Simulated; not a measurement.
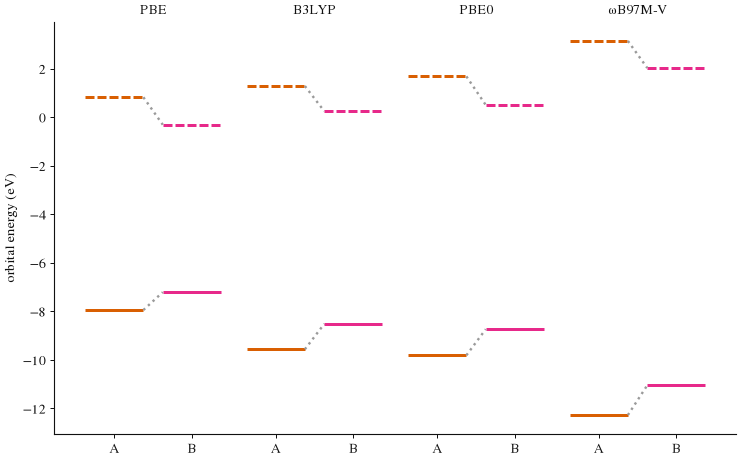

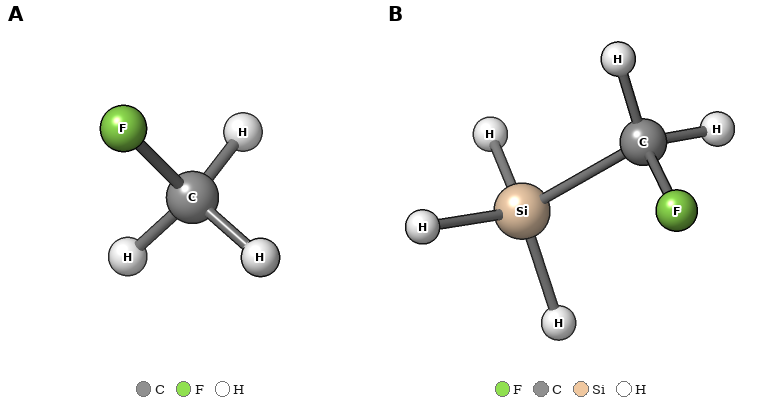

One change: A, CH₃F (SMILES CF), becomes B, CH₅FSi (SMILES FC[SiH3]). H on C is replaced by SiH₃. HOMO (solid) and LUMO (dashed) computed in def2-TZVPP at PBE0-D4/def2-TZVP geometries, both minima by their frequencies, gas phase. Empty levels above zero depend strongly on the basis.

What does the change do to HOMO and LUMO?

PBE: the HOMO rises by 0.74 eV, the LUMO falls by 1.13 eV, and the separation goes from 8.77 to 6.90 eV. B3LYP: the HOMO rises by 1.05 eV, the LUMO falls by 1.04 eV, and the separation goes from 10.85 to 8.76 eV. PBE0: the HOMO rises by 1.07 eV, the LUMO falls by 1.18 eV, and the separation goes from 11.49 to 9.24 eV. ωB97M-V: the HOMO rises by 1.23 eV, the LUMO falls by 1.11 eV, and the separation goes from 15.42 to 13.08 eV.

Do the functionals agree on the effect?

They agree on the direction for both levels; the HOMO shift lies between 0.74 and 1.23 eV and the LUMO shift between −1.18 and −1.04 eV, while the separations themselves differ by up to 6.6 eV between functionals.
